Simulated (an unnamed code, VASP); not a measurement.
# W (W(110)) in two plane-wave programs, part 2 of 2

One calculation is typed for both programs; each brings its own data sets and cutoff. How far apart do they land?

VASP 6.6.1 and the unnamed code.

So far: The structure; VASP: single point, PBE.

### Step 3. The unnamed code: single point, PBE

Level of this step: the unnamed code beside VASP: Kohn-Sham DFT, plane waves, PBE (unnamed code).

The unnamed code runs on its default PAW (the set named soft_2) files.

The same cell, functional, mesh and smearing now go to the unnamed code, which takes its cutoff from its data sets.

Contents of input.yaml:

```yaml
crystal:
  lattice:
    - [6.3441232764, 0.0, 0.0]
    - [3.1720616382, 4.4859725894, 0.0]
    - [0.0, 0.0, 21.7289588841]
  atoms:
    - { symbol: W, position: [0.75, 0.5, 0.3451615] }
    - { symbol: W, position: [0.25, 0.5, 0.3451615] }
    - { symbol: W, position: [0.75, 0.0, 0.3451615] }
    - { symbol: W, position: [0.25, 0.0, 0.3451615] }
    - { symbol: W, position: [0.0, 0.0, 0.44838717] }
    - { symbol: W, position: [0.5, 0.0, 0.44838717] }
    - { symbol: W, position: [0.0, 0.5, 0.44838717] }
    - { symbol: W, position: [0.5, 0.5, 0.44838717] }
    - { symbol: W, position: [0.75, 0.5, 0.5519757552] }
    - { symbol: W, position: [0.25, 0.5, 0.5519757552] }
    - { symbol: W, position: [0.75, 0.0, 0.5519757552] }
    - { symbol: W, position: [0.25, 0.0, 0.5519757552] }
    - { symbol: W, position: [0.0, 0.0, 0.6509257998] }
    - { symbol: W, position: [0.5, 0.0, 0.6509257998] }
    - { symbol: W, position: [0.0, 0.5, 0.6509257998] }
    - { symbol: W, position: [0.5, 0.5, 0.6509257998] }
hamiltonian:
  xc: pbe
  pseudopotentials: { kind: paw }
kpoints:
  mp_grid: { grid: [5, 5, 1] }
scf:
  occupations: { method: methfessel_paxton, width: 0.15 }
  n_extra_bands: 8
efield:
  axis: 3
  dipole_correction: true
  ramp_width: 0.04
output:
  forces: true
  eigenvalues: true
```

Launch:

```console
$ dft run input.yaml --threads 8 --pin off --max-ram 18432MiB --backend cpu --events-out ev --progress --plain --runs-dir out
```

Numbers of over 12 decimals in the logs are rounded to 6 here.

Log:

```text
scf.n_extra_bands = 8 over 112 filled bands (N_el = 224.0): the run solves 120 bands
Engine: dft, aarch64-unknown-linux-gnu
Pseudopotentials: kind: paw
Pseudopotential: W, paw, valence charge 14, recommended cutoff 420 eV (normal), W.paw
Functional definition: PBE
  parameter kappa = 0.804
  parameter beta = 0.066725
  exchange = pbe_x(kappa = kappa, mu = beta*pi^2/3)
  correlation = pbe_c(beta = beta)
Crystal: 16 atoms, lattice volume = 618.397 Å³
Basis set: ecut = 420 eV, 12081 PW (Γ), exchange–correlation on 90×80×300 points (8 copies of the dense FFT grid, shifted against one another)
Bands: 120, of which v1, the nominal top of the filled ones, is band 112 counted from 1 (111 counted from 0)
Symmetry: 16 space group operations
Space group: Cmm2 (ITA 35), of the structure as read, at distance tolerance 8.5e-5 Å
k-points: 9 of 25
Non-local potential: W, projectors of the file, l = 0: 3, l = 1: 2, l = 2: 2, l = 3: 1
PAW form: soft (Blöchl's): semilocal exchange-correlation on the pseudo side does not see the compensation charge
PAW one-centre angular grid: W, 590 points (default); XC on 64 Gauss nodes
Initial density: superposition of atomic densities (neutral atoms: chi_scale 0, normalization atom), corrected by the library's trained network
Initial wavefunctions: pseudopotential atomic-orbital guess
Functional: x = pbe(κ = 0.804, μ = 0.219515), c = pbe(β = 0.066725)
SCF iter   1: F=—  HF=-166145.666281 eV  |F-HF|=—  |Δ(HF+E_count)|=         —  Δρ=9.40e-3  dr2=5.58e0  ethr=1.77e-3  p=0.015 e·Å  D=4.44e-3 V/Å  ΔV_dip=-0.10 eV  dr2_dipole=1.92e-3  V_vac-E_F(+/−)=4.97/5.07 eV  ⟨swp⟩=8.8  Hψ=5609  notcnv=0
efield: sawtooth ramp at fractional position 0.9780 (placed from the atoms, in the widest stretch of the axis that holds none; the zero of the levels goes with the place), width 0.0400; the density the first Hamiltonian is built on has a dipole p = 0.015 e·Å; the dipole correction subtracts the counter field D = 4.44e-3 V/Å, which shifts the + side's vacuum level by -0.10 eV against the − side's; the planar-averaged density in the ramp window peaks in size at 3.6e-5 e/Å³
preconditioner: auto → LDOS  [metal: Δε(μ)=0.067 eV  Ē_g=3.822 eV  σ=0.150 eV  W_gap=0.35  n_scr=110 (ndim 8)  ℏωp=14.6 eV  f_vac=0.509  D(μ)=16.37/eV (n_scr^D=102)  β→1.0]
SCF iter   2: F=—  HF=-166145.413263 eV  |F-HF|=—  |Δ(HF+E_count)|=   2.53e-1  S|Δr|=    0.00e0  Δρ=2.72e-3  dr2=8.10e-2  ethr=1.77e-3  p=0.022 e·Å  D=6.48e-3 V/Å  ΔV_dip=-0.14 eV  dr2_dipole=1.69e-2  V_vac-E_F(+/−)=4.84/4.98 eV  ⟨swp⟩=2.4  Hψ=1424  notcnv=0  defer=1
SCF iter   3: F=—  HF=-166145.413997 eV  |F-HF|=—  |Δ(HF+E_count)|=   7.34e-4  S|Δr|=    0.00e0  Δρ=6.10e-4  dr2=7.71e-3  ethr=3.62e-5  p=0.019 e·Å  D=5.46e-3 V/Å  ΔV_dip=-0.12 eV  dr2_dipole=4.91e-6  V_vac-E_F(+/−)=4.83/4.95 eV  ⟨swp⟩=3.1  Hψ=1794  notcnv=0  defer=1
SCF iter   4: F=—  HF=-166145.413908 eV  |F-HF|=—  |Δ(HF+E_count)|=   8.86e-5  S|Δr|=    0.00e0  Δρ=1.72e-4  dr2=7.33e-4  ethr=3.44e-6  p=0.019 e·Å  D=5.45e-3 V/Å  ΔV_dip=-0.12 eV  dr2_dipole=1.24e-4  V_vac-E_F(+/−)=4.82/4.94 eV  ⟨swp⟩=2.7  Hψ=1623  notcnv=0  defer=1
SCF iter   5: F=—  HF=-166145.413853 eV  |F-HF|=—  |Δ(HF+E_count)|=   5.49e-5  S|Δr|=    0.00e0  Δρ=4.70e-5  dr2=3.56e-5  ethr=3.27e-7  p=0.018 e·Å  D=5.33e-3 V/Å  ΔV_dip=-0.12 eV  dr2_dipole=1.03e-5  V_vac-E_F(+/−)=4.82/4.94 eV  ⟨swp⟩=3.0  Hψ=1759  notcnv=0  defer=1
SCF iter   6: F=—  HF=-166145.413982 eV  |F-HF|=—  |Δ(HF+E_count)|=   1.29e-4  S|Δr|=    0.00e0  Δρ=1.60e-5  dr2=8.04e-6  ethr=1.59e-8  p=0.018 e·Å  D=5.25e-3 V/Å  ΔV_dip=-0.11 eV  dr2_dipole=8.21e-8  V_vac-E_F(+/−)=4.82/4.93 eV  ⟨swp⟩=3.0  Hψ=2072  notcnv=0  defer=1
SCF iter   7: F=—  HF=-166145.413982 eV  |F-HF|=—  |Δ(HF+E_count)|=   2.77e-7  S|Δr|=    0.00e0  Δρ=5.43e-6  dr2=9.66e-7  ethr=3.59e-9  p=0.018 e·Å  D=5.22e-3 V/Å  ΔV_dip=-0.11 eV  dr2_dipole=1.16e-8  V_vac-E_F(+/−)=4.82/4.93 eV  ⟨swp⟩=2.4  Hψ=1621  notcnv=0  defer=1
SCF iter   8: F=-166145.413982 eV  HF=-166145.413982 eV  |F-HF|=1.64e-8  |Δ(HF+E_count)|=   2.91e-7  S|Δr|=    0.00e0  Δρ=2.12e-6  dr2=7.72e-8  ethr=4.46e-11  p=0.018 e·Å  D=5.19e-3 V/Å  ΔV_dip=-0.11 eV  dr2_dipole=1.43e-10  V_vac-E_F(+/−)=4.82/4.93 eV  ⟨swp⟩=11.0  Hψ=5778  notcnv=0
SCF 1 converged in 8 iterations: F = -166145.413982 eV  dr2 = 7.72e-8
  greatest PAW one-centre occupation: 1.000 electrons in one spin orbital (limit 2), on the W atom at site 3 (counted from 0), in its partial waves of l = 0
SCF converged after 8 iterations
Stability not checked: this state was not tested for a lower state beside it, because cold or Methfessel-Paxton smearing, or corrected tetrahedra, fill the levels in a way that the test cannot read (fill_not_monotonic; see scf.lower_state_search)
Free energy (F): -166145.413982 eV
Harris-Foulkes:  -166145.413982 eV  (|F-HF|=1.64e-8)
Internal energy: -166145.410130 eV  (E = F + TS)
E sigma→0 (E₀):  -166145.413019 eV
Entropy (-TS):   -0.003852 eV (-0.241 meV/atom)
Fermi energy:    6.497160 eV
Step filling:    the computed levels leave a gap of 0.0205 eV = 0.1 smearing widths at the electron count; against every level under it full and every level over it empty, smearing changes F+E_penalty+E_count by -5.125 meV and its σ→0 estimate by -4.162 meV
Dipole field:    D = 0.005200 V/Å  (p = 0.017769 e·Å, saw-weighted, corrected)
Work function:   Φ+ = 4.8189 eV   Φ− = 4.9319 eV
Levels:          The Fermi level and band energies are counted from a zero that moves with the ramp; work functions are not
--- Per-component energies (eV) ---
  E_band       = -4880.054216
  E_kinetic    = 7168.835351
  E_local      = -216951.123724  (includes V_loc(G=0)·N_el)
  E_nonlocal   = 17.613614
  E_hartree    = 105340.136827
  E_xc         = -4253.237149
  E_vxc        = -3797.075013  (∫ρ·V_xc dr)
  E_paw        = -136999.501116  (= ΣΔE_a)
  E_vpaw       = -1998.477043  (= ΣTr[D̂ρ^β])
  E_aug_tail   = -0.000954  (compensation charges beyond the density's cutoff)
  E_efield     = 0.000046  (sawtooth field / dipole correction)
  E_vefield    = -0.026959  (∫n·V_field dr)
  E_ewald      = 79531.866974
  E_smearing   = -0.003852  (= −TS)
  E_closure    = -0.000000  (closes the sum)
  Σ components = -166145.413982   (vs F -166145.413982, Δ=0.00e0)
--- Forces (eV/Å), atoms counted from 1 ---
  atom   1  W      0.00000000     0.00000000     0.50750396
  atom   2  W      0.00000000     0.00000000     0.50750396
  atom   3  W      0.00000000     0.00000000     0.50750396
  atom   4  W      0.00000000     0.00000000     0.50750396
  atom   5  W     -0.00000000     0.00000000    -0.64771424
  atom   6  W     -0.00000000     0.00000000    -0.64771424
  atom   7  W     -0.00000000     0.00000000    -0.64771424
  atom   8  W     -0.00000000     0.00000000    -0.64771424
  atom   9  W     -0.00000000    -0.00000000    -0.09396102
  atom  10  W     -0.00000000    -0.00000000    -0.09396102
  atom  11  W     -0.00000000    -0.00000000    -0.09396102
  atom  12  W     -0.00000000    -0.00000000    -0.09396102
  atom  13  W      0.00000000     0.00000000     0.23409748
  atom  14  W      0.00000000     0.00000000     0.23409748
  atom  15  W      0.00000000    -0.00000000     0.23409748
  atom  16  W      0.00000000     0.00000000     0.23409748
  max |Σ_I F_I| component: 2.95e-4 eV/Å
--- Band table (eV; the first three rows and the last of 9) ---
  k-point 0: bands = [... 108 lower, 7.1792, 7.2068, 7.2068, 7.2182, 7.2182, 7.2322, 7.5676, 7.6387, ... 4 higher]
  k-point 1: bands = [... 108 lower, 6.2917, 6.3696, 6.8113, 6.8113, 7.0439, 7.1177, 7.1665, 7.3796, ... 4 higher]
  k-point 2: bands = [... 108 lower, 5.7207, 5.7279, 5.7440, 6.0238, 6.1481, 6.1481, 6.5543, 6.6242, ... 4 higher]
  k-point 8: bands = [... 108 lower, 5.2420, 5.3107, 6.2557, 6.3009, 6.5468, 6.6276, 6.9141, 7.0291, ... 4 higher]
```

Wall time 17 s (8 threads of Arm Neoverse N1, shared host); peak memory 2.8 GiB.

### Step 4. Differences

Known differences besides the PAW data sets themselves: the data sets hold 224 valence electrons in the unnamed code (default PAW (the set named soft_2) files) and 96 in VASP; the cutoff is 420 eV in the unnamed code and 320 eV in VASP (PREC = Normal, projectors in real space). Total energies have different zeros and are not compared.

Compared:

| quantity | unnamed code | VASP | difference |
| --- | --- | --- | --- |
| work function, lower of the two faces (eV) | 4.82 | 4.83 | -0.01 |
| work function, higher of the two faces (eV) | 4.93 | 4.95 | -0.01 |

Forces on 10 of the 16 atoms, picked by the larger force of the two programs (eV/Å; atoms numbered as in POSCAR):

| atom | unnamed code x, y, z | VASP x, y, z |
| --- | --- | --- |
| W1 | 0.000, 0.000, 0.508 | 0.000, 0.000, 0.684 |
| W2 | 0.000, 0.000, 0.508 | 0.000, 0.000, 0.684 |
| W3 | 0.000, 0.000, 0.508 | 0.000, 0.000, 0.684 |
| W4 | 0.000, 0.000, 0.508 | 0.000, 0.000, 0.684 |
| W5 | 0.000, 0.000, -0.648 | 0.000, 0.000, -0.685 |
| W6 | 0.000, 0.000, -0.648 | 0.000, 0.000, -0.685 |
| W7 | 0.000, 0.000, -0.648 | 0.000, 0.000, -0.685 |
| W8 | 0.000, 0.000, -0.648 | 0.000, 0.000, -0.685 |
| W14 | 0.000, 0.000, 0.234 | 0.000, 0.000, 0.002 |
| W16 | 0.000, 0.000, 0.234 | 0.000, 0.000, 0.002 |

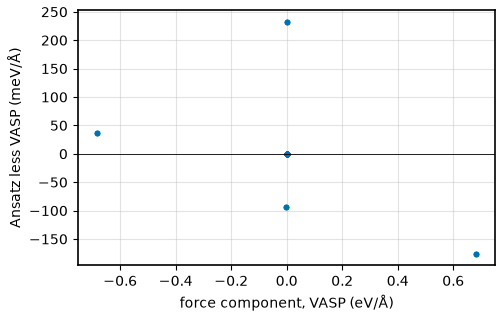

Difference of the force components against their size.

The forces differ by 89 meV/Å r.m.s., which is 31.9 % of the r.m.s. force of 0.28 eV/Å (both taken over all components, held atoms included).

### Step 5. Further runs

The difference is large enough to ask for its cause, so further runs change the set-up of one program at a time, as the table lists.

| run | r.m.s. force difference (% of the r.m.s. force) |
| --- | --- |
| as above | 32 |
| norm-conserving potentials (cutoff 1007 eV) | 33 |

The further unnamed-code run took 69 s on 8 threads of Arm Neoverse N1, shared host.

### Step 6. Outcome

```yaml
r_m_s_force_difference_single_point_pbe: 32 % of the r.m.s. force
```

The r.m.s. force difference is 32 % of the r.m.s. force (single point, PBE), beyond the 3 % picked in this series as the mark of a large difference. For single point, PBE: no further run halves the r.m.s. force difference; only the unnamed code's side was varied. 1 further run on this material is not shown. Differences of this kind measure data sets and numerical settings, not the functional's error against experiment.

[Lines on the potential files, build, host, timing and source positions are cut from VASP's logs without a mark.]

[Logs are printed without paths, hosts, clocks, repeated set-up lines and the standing remarks that a program may print on its own settings, such as how far it seeks lower states.]

[Hosts, paths, dates, database ids (printed as entryN), source tags and the programs' standing remarks are cut or masked in the printed files.]
